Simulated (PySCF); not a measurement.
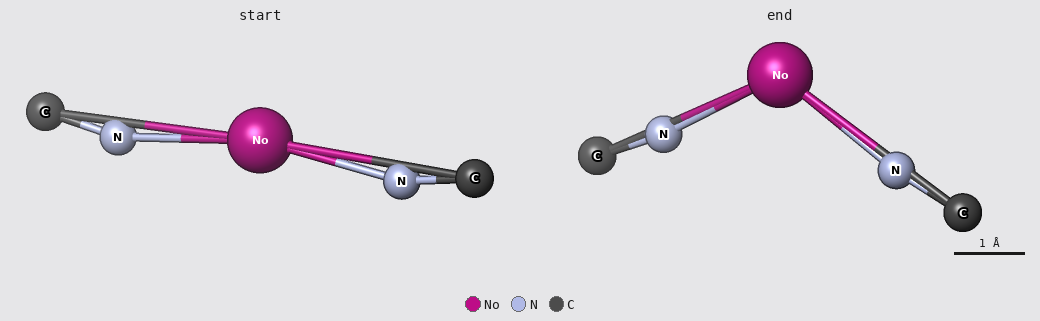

The structure of NoC2N2 before (left) and after (right) a relaxation, at one scale.

The picture is a ball-and-stick view, seen from a free direction.

The start is a saddle point found before, displaced along its imaginary mode.

Level of theory: RKS PBE0, No Stuttgart RSC 1997 with ECP60, N def2-SVP, C def2-SVP; non-relativistic Hamiltonian with scalar-relativistic core potentials; density fitting (PySCF 2.14.0).

Input file:
```
mol = gto.M(atom='''
No     0.03080    -0.00165    -0.00000
N     -0.24964     0.01337     2.30442
C     -0.04120     0.00221     3.48577
N     -0.24964     0.01337    -2.30442
C     -0.04120     0.00221    -3.48577''',
    basis={'No': 'Stuttgart RSC 1997', 'N': 'def2-SVP', 'C': 'def2-SVP'},
    ecp={'No': 'Stuttgart RSC 1997'},
    charge=0, spin=0)
mf = dft.RKS(mol, xc='PBE0')
mf.grids.atom_grid = (50, 194)  # f atoms: at least (60, 302), unpruned
mf = mf.density_fit()  # No AutoAux, N def2-universal-JKFIT, C def2-universal-JKFIT
mf.conv_tol = 1e-08; mf.max_cycle = 55
mf.kernel(dm0)
# quasi-Newton relaxation in Cartesian coordinates to a largest gradient under 0.00045 Eh/bohr, steps kept in the point group
```

Command:
```bash
OMP_NUM_THREADS=4 python run.py
```

> Summarise the run.

The energy falls by 0.392 eV in 22 geometry steps. The largest force component goes from 1.9 to 0.013 eV/Å. The largest move after the best rigid fit is that of No1, 0.99 Å. By element the largest moves are No 0.99 Å, C 0.79 Å, N 0.42 Å. Among the contacts that change: No1–N2 2.321 → 2.226 Å, No1–C3 3.487 → 3.401 Å, N2–C3 1.200 → 1.182 Å. Among the angles between lasting bonds that change: N2–No1–N4 166.1° → 116.3°, No1–N2–C3 163.0° → 172.4°. The run took 2.1 min on 4 threads of Intel(R) Xeon(R) Platinum 8488C (Sapphire Rapids), with other jobs on the host, peak memory 1.5 GiB.
